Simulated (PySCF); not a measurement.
# C₇H₁₂O: a tour of settings, part 2 of 3

PySCF 2.14.0. Atoms count from 0.

## 3. TDDFT and polarisability: PBE/6-31G

The job: settings as JSON, then the geometry in Å.

```
{"job": {"kind": "uv", "xc": "PBE", "basis": "6-31G", "nstates": 1, "ntriplets": 2, "tda": false, "scf": {"guess": "sap"}, "grid": 4}, "charge": 0, "multiplicity": 1}
O     -1.751468     2.031606    -0.591589
C     -1.675159     0.914675     0.263235
C     -0.863936    -0.234930    -0.329733
C     -0.905099    -1.550015     0.475108
C      0.622562    -1.502844     0.653411
C      0.648538    -0.193056    -0.117624
C      1.690492     0.241322    -1.096655
C      1.512405     0.986005     0.196773
H     -0.855904     2.307881    -0.814038
H     -2.710052     0.595714     0.413901
H     -1.253585     1.200799     1.238281
H     -1.148653    -0.354863    -1.378481
H     -1.271928    -2.407451    -0.083572
H     -1.461771    -1.469443     1.406271
H      0.956833    -1.424742     1.687255
H      1.161001    -2.317063     0.170803
H      2.570166    -0.373716    -1.216266
H      1.367696     0.717901    -2.011305
H      1.096151     1.982330     0.171188
H      2.266562     0.860569     0.960002
```

Method: TDDFT PBE/6-31G, vertical, gas phase, core orbitals frozen in the response.

Standard output:

```text
final grid: 417016 points
cycle   1  E = -314.1391766413  dE =  2.864e+01  |g| = 7.992e+00  |ddm| = 5.578e+01
cycle   2  E = -256.9146318514  dE =  5.722e+01  |g| = 9.034e+00  |ddm| = 6.322e+01
cycle   3  E = -312.6737272597  dE = -5.576e+01  |g| = 8.316e+00  |ddm| = 3.885e+01
cycle   4  E = -347.7415313493  dE = -3.507e+01  |g| = 1.755e+00  |ddm| = 1.249e+01
cycle   5  E = -341.3831963311  dE =  6.358e+00  |g| = 3.667e+00  |ddm| = 1.477e+01
cycle   6  E = -348.3917905420  dE = -7.009e+00  |g| = 7.617e-01  |ddm| = 1.411e+01
cycle   7  E = -348.4279919832  dE = -3.620e-02  |g| = 6.899e-01  |ddm| = 8.061e-01
cycle   8  E = -348.4849494628  dE = -5.696e-02  |g| = 5.258e-01  |ddm| = 6.371e-01
cycle   9  E = -348.5366211186  dE = -5.167e-02  |g| = 3.390e-01  |ddm| = 7.450e-01
cycle  10  E = -348.5631102337  dE = -2.649e-02  |g| = 9.211e-02  |ddm| = 5.368e-01
cycle  11  E = -348.5648607522  dE = -1.751e-03  |g| = 3.126e-02  |ddm| = 1.423e-01
cycle  12  E = -348.5650847488  dE = -2.240e-04  |g| = 8.370e-03  |ddm| = 4.154e-02
cycle  13  E = -348.5651016484  dE = -1.690e-05  |g| = 2.062e-03  |ddm| = 1.274e-02
cycle  14  E = -348.5651028245  dE = -1.176e-06  |g| = 3.164e-04  |ddm| = 3.586e-03
cycle  15  E = -348.5651028492  dE = -2.469e-08  |g| = 1.526e-04  |ddm| = 6.595e-04
cycle  16  E = -348.5651028543  dE = -5.148e-09  |g| = 5.539e-05  |ddm| = 1.816e-04
cycle  17  E = -348.5651028550  dE = -7.052e-10  |g| = 1.716e-05  |ddm| = 8.360e-05
converged SCF energy = -348.5651028550

Static polarisability (au): isotropic 70.071, principal 63.111 71.704 75.399

Singlet excitations
state   eV       nm        f      main configurations
  1   6.4127    193.3   0.00263   H->L 0.99

Triplet excitations (Tamm-Dancoff, eV): 6.0742 6.9794
```

It took 2.9 min on 1 thread, shared host.

The orbitals next to the gap, with their largest atomic shares:

| orbital | eV | atoms |
| --- | --- | --- |
| HOMO−3 | -6.76 | O0 25 %, C5 13 %, C2 12 % |
| HOMO−2 | -6.53 | C7 34 %, C6 17 %, C5 13 % |
| HOMO−1 | -6.34 | C5 25 %, C6 25 %, O0 9 % |
| HOMO | -5.53 | O0 71 %, C2 9 %, H10 6 % |
| LUMO | 0.74 | H8 36 %, O0 17 %, H18 11 % |
| LUMO+1 | 1.66 | H11 14 %, C6 13 %, C7 12 % |
| LUMO+2 | 2.12 | H19 13 %, C4 12 %, H16 9 % |

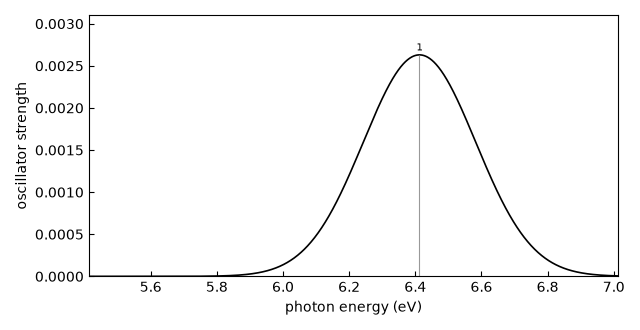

Absorption spectrum from the 1 singlet states computed; above the last one it falls off for lack of states. Lines are broadened to a width of 0.40 eV (Gaussian).

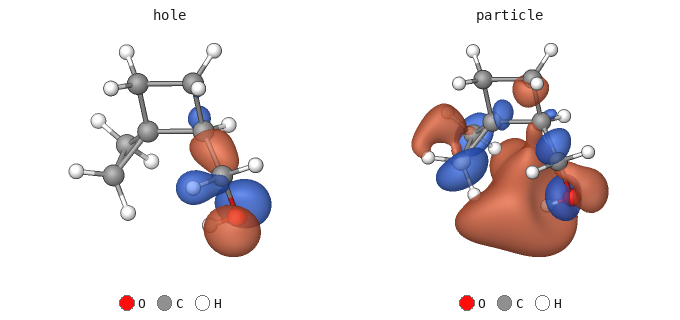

Leading natural transition orbitals of singlet state 1: the electron leaves the hole (left) for the particle orbital (right).

Ground-state properties from the same run:

| property | computed |
| --- | --- |
| dipole moment (D) | 2.06 |
| polarisability (Å³) | 10.38 |
| HOMO–LUMO gap (eV) | 6.26 |
| −ε(HOMO) (eV) | 5.53 |

Orbitals, density, ELF and potential are computed afterwards from the orbital file.

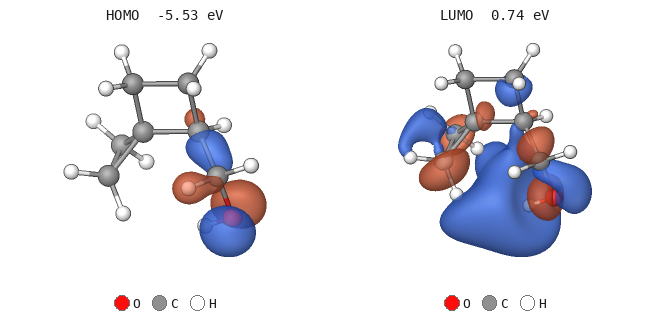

Frontier orbitals at PBE/6-31G; each surface holds 70 % of the orbital's density, blue and red mark the sign.

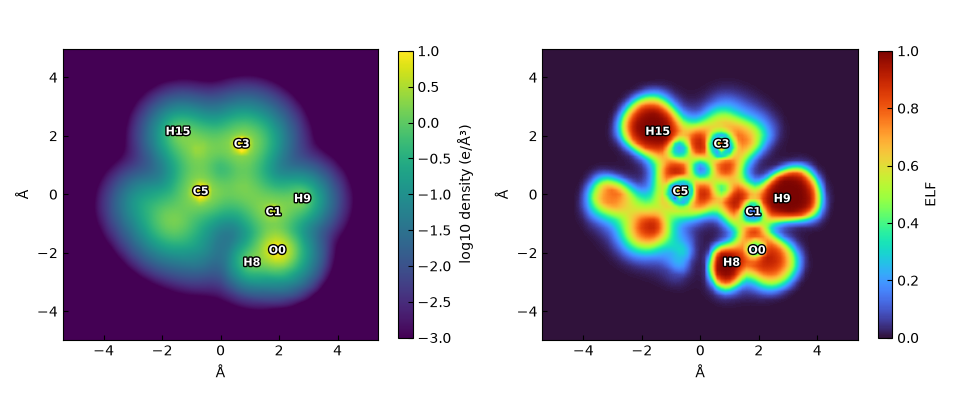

Density (left) and ELF (right) in a plane through or near 7 of the atoms.

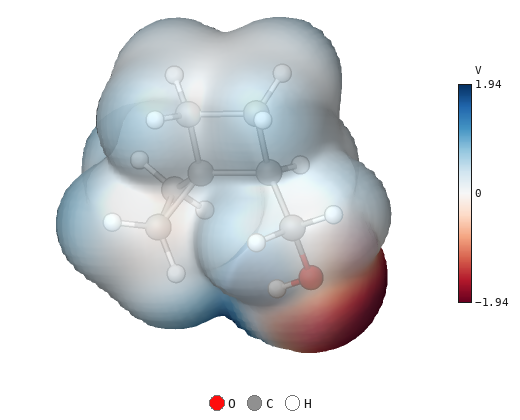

The potential that a unit positive charge feels on the 0.002 e/bohr³ surface, from -1.94 V near O0 to 1.78 V near H8.

## 4. NMR shieldings: LDA/def2-SVPD

The job, as its differences from that of step 3:

```diff
@@ -1,2 +1,2 @@
-{"job": {"kind": "uv", "xc": "PBE", "basis": "6-31G", "nstates": 1, "ntriplets": 2, "tda": false, "scf": {"guess": "sap"}, "grid": 4}, "charge": 0, "multiplicity": 1}
+{"job": {"kind": "nmr", "xc": "LDA", "basis": "def2-SVPD", "pop": false}, "charge": 0, "multiplicity": 1}
 O     -1.751468     2.031606    -0.591589
```

Level: GIAO LDA/def2-SVPD NMR shielding, non-relativistic, gas phase.

Standard output:

```text
coarse grid: 16128 points
cycle   1  E = -345.5511077465  dE =  8.413e-01  |g| = 8.288e-01  |ddm| = 1.288e+01
cycle   2  E = -345.1323000391  dE =  4.188e-01  |g| = 1.621e+00  |ddm| = 5.819e+00
cycle   3  E = -345.7095267517  dE = -5.772e-01  |g| = 2.025e-01  |ddm| = 4.200e+00
cycle   4  E = -345.7173068549  dE = -7.780e-03  |g| = 7.554e-02  |ddm| = 5.772e-01
cycle   5  E = -345.7185163142  dE = -1.209e-03  |g| = 1.906e-02  |ddm| = 2.600e-01
cycle   6  E = -345.7185807984  dE = -6.448e-05  |g| = 1.006e-02  |ddm| = 9.209e-02
cycle   7  E = -345.7186040205  dE = -2.322e-05  |g| = 1.088e-03  |ddm| = 2.279e-02
cycle   8  E = -345.7186042627  dE = -2.422e-07  |g| = 4.979e-04  |ddm| = 5.239e-03
final grid: 154128 points
cycle   9  E = -345.8160366200  dE = -1.102e-04  |g| = 5.043e-03  |ddm| = 5.572e-01
cycle  10  E = -345.8160269452  dE =  9.675e-06  |g| = 7.856e-03  |ddm| = 4.155e-02
cycle  11  E = -345.8160433321  dE = -1.639e-05  |g| = 9.020e-04  |ddm| = 2.596e-02
cycle  12  E = -345.8160434852  dE = -1.531e-07  |g| = 4.620e-04  |ddm| = 4.157e-03
cycle  13  E = -345.8160435315  dE = -4.628e-08  |g| = 8.671e-05  |ddm| = 1.007e-03
cycle  14  E = -345.8160435328  dE = -1.357e-09  |g| = 3.770e-05  |ddm| = 2.941e-04
cycle  15  E = -345.8160435331  dE = -2.600e-10  |g| = 9.064e-06  |ddm| = 7.488e-05
converged SCF energy = -345.8160435331

GIAO shielding tensors (ppm)
atom      isotropic    diamagn.    paramagn.     s11        s22        s33       span
  0 O      295.676     366.066     -70.390    265.557    303.036    318.436     52.879
  1 C      119.632     245.060    -125.428     87.934    110.546    160.415     72.481
  2 C      149.013     256.851    -107.838    141.008    152.256    153.773     12.765
  3 C      178.844     252.512     -73.668    169.454    172.758    194.320     24.866
  4 C      168.337     259.549     -91.213    155.582    158.366    191.062     35.480
  5 C      166.634     220.431     -53.797    127.038    157.294    215.571     88.533
  6 C      175.220     253.489     -78.269    138.660    184.609    202.391     63.731
  7 C      180.300     235.794     -55.494    149.105    184.428    207.367     58.263
  8 H       31.339      33.992      -2.653     21.382     32.246     40.388     19.006
  9 H       27.577      31.636      -4.059     22.954     28.678     31.099      8.146
 10 H       26.860      32.310      -5.449     23.792     27.663     29.126      5.334
 11 H       28.634      46.430     -17.797     26.078     26.935     32.888      6.810
 12 H       29.201      25.654       3.548     25.741     26.276     35.588      9.847
 13 H       29.908      28.156       1.753     26.799     27.756     35.170      8.370
 14 H       29.391      30.599      -1.209     25.797     27.176     35.199      9.401
 15 H       29.349      30.324      -0.975     25.673     27.337     35.036      9.363
 16 H       30.789      29.901       0.887     25.801     27.379     39.186     13.386
 17 H       30.836      34.120      -3.283     25.601     28.395     38.513     12.912
 18 H       30.464      35.648      -5.184     24.989     28.633     37.770     12.781
 19 H       31.082      29.941       1.142     26.011     27.367     39.869     13.857
```

Wall time 2.9 min (1 thread, shared host).

Shifts follow as δ = σ(reference) − σ, with reference shieldings (ppm) from runs at the same level and on the same kind of geometry: 1H TMS 31.39, 13C TMS 191.5, 17O H2O 344.2. The references are single molecules in the gas phase, so shifts against H2O, NH3, PH3, H3PO4 or CFCl3 are not on the usual liquid scales and can be off by tens of ppm.

| atoms | environment | σ (ppm) | δ (ppm) |
| --- | --- | --- | --- |
| C1 | sp3 CH2 bonded to O | 119.6 | 71.8 |
| C2 | sp3 CH in a ring | 149.0 | 42.5 |
| C5 | three-membered-ring carbon | 166.6 | 24.8 |
| C4 | sp3 CH2 in a ring | 168.3 | 23.1 |
| C6 | three-membered-ring carbon | 175.2 | 16.2 |
| C3 | sp3 CH2 in a ring | 178.8 | 12.6 |
| C7 | three-membered-ring carbon | 180.3 | 11.2 |
| H10 | hydrogen on an sp3 CH2 bonded to O | 26.86 | 4.53 |
| H9 | hydrogen on an sp3 CH2 bonded to O | 27.58 | 3.81 |
| H11 | hydrogen on an sp3 CH in a ring | 28.63 | 2.75 |
| H12 | hydrogen on an sp3 CH2 in a ring | 29.20 | 2.19 |
| H15 | hydrogen on an sp3 CH2 in a ring | 29.35 | 2.04 |
| H14 | hydrogen on an sp3 CH2 in a ring | 29.39 | 2.00 |
| H13 | hydrogen on an sp3 CH2 in a ring | 29.91 | 1.48 |
| H18 | hydrogen on a three-membered-ring carbon | 30.46 | 0.92 |
| H16 | hydrogen on a three-membered-ring carbon | 30.79 | 0.60 |
| H17 | hydrogen on a three-membered-ring carbon | 30.84 | 0.55 |
| H19 | hydrogen on a three-membered-ring carbon | 31.08 | 0.30 |
| H8 | hydrogen on an alcohol oxygen | 31.34 | 0.05 |
| O0 | alcohol oxygen | 295.7 | 48.5 |

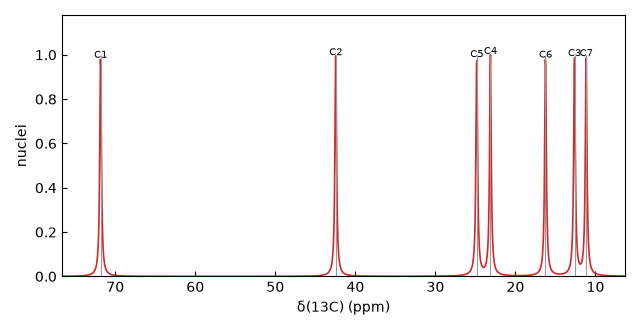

13C lines at the computed shifts, without couplings. Lines are broadened to a width of 0.24 ppm (Lorentzian).

Ring of atoms C2, C3, C4, C5: NICS(0) -0.1, NICS(1) 1.3, NICS(1)zz 5.0 ppm (means of both faces).

Ring of atoms C5, C6, C7: NICS(0) -43.7, NICS(1) -7.8, NICS(1)zz -21.1 ppm (means of both faces).

In rings of three or four atoms NICS is ruled by the nearby σ bonds, so it says little on aromaticity.

[end of part 2 of 3]
